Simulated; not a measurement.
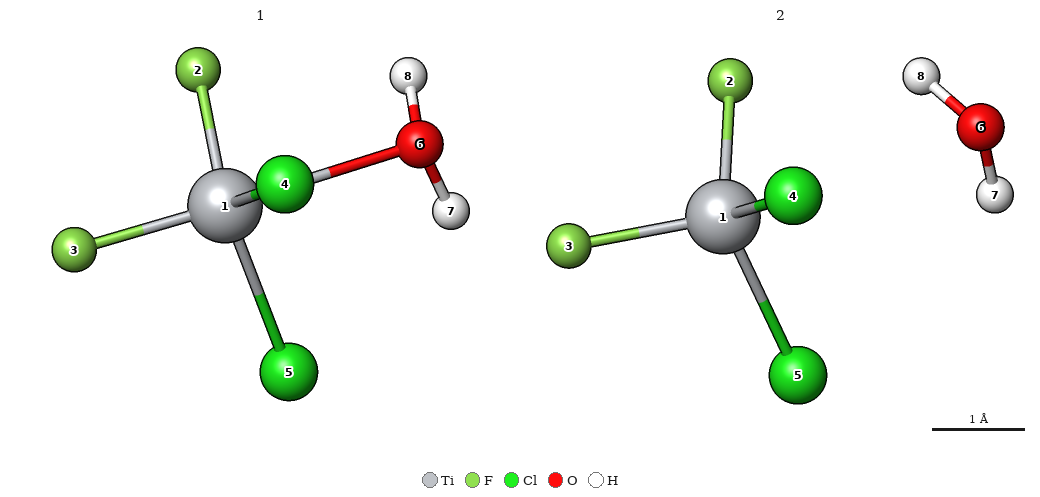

Two geometries of TiH2OCl2F2, drawn at one scale. One is the start of a relaxation, the other its converged end. Style: ball-and-stick. Shown from a free direction.

All numbers below come from RKS PBE-D4/def2-SVP. Settings: no spin polarisation; force threshold 0.03 eV/Å; at most 50 steps.

Which of the two is the end point?

Structure 1 is the relaxed one. The run was meant to prepare an end point of a later path (reaction) calculation, from a guessed geometry; whether the relaxed structure still is that end point isn't judged here. The energy falls by 8.04 kcal/mol in 6 geometry steps. Largest force component: 1.1 eV/Å at the start, 0.025 eV/Å at the end. The atom that moves furthest after the best rigid fit is O6 (0.51 Å). Largest moves by element: O 0.51 Å, H 0.38 Å, Ti 0.29 Å, F 0.29 Å, Cl 0.20 Å. Near-neighbour distances that change, for instance: Ti1–O6 3.105 → 2.314 Å, Ti1–H7 3.323 → 2.727 Å, Ti1–H8 2.974 → 2.740 Å, Ti1–Cl5 2.195 → 2.246 Å. New bonds form, among them: Ti1–O6 (3.11 → 2.31 Å). Among the angles between lasting bonds that change: F3–Ti1–Cl5 105.5° → 97.8°, F2–Ti1–Cl5 112.1° → 119.5°, F2–Ti1–F3 104.7° → 98.1°. Cost: 16 s on 4 threads of Arm Neoverse V1, on a shared host, peak memory 0.19 GiB.
